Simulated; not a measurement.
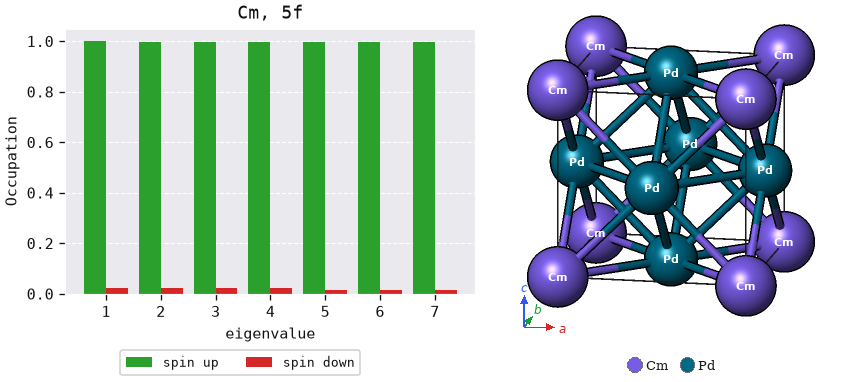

Eigenvalues of the local occupation matrix of the f shell (Löwdin-orthogonalised atomic projectors). The structure is drawn too.

Calculation on CmPd3, space group Pm-3m (No. 221), 4 atoms in the cell, AuCu3 type.

Level of theory: DFT r2SCAN + D3(BJ) with three-body term+U, scalar-relativistic, plane waves, PAW, Ueff = 2 eV on Cm f, spin-polarised, 8×8×8 k mesh, 500 eV cutoff, Gaussian smearing of 0.05 eV.

What configuration do these occupations show?

Counting eigenvalues over 0.6 as filled, Cm has 7 filled f states (f⁷), 7 up and 0 down; the eigenvalues sum to 7.1.

The run may have settled in a state above the lowest, so this need not be the ground state. Spin-orbit coupling is left out, which matters for Cm.

Timing: the run behind this (4 atoms in its input) needed 19 s on 4 threads of Arm Neoverse V1, with a peak memory of 0.75 GiB. The host was shared, so the time is rough. The program was a development build.
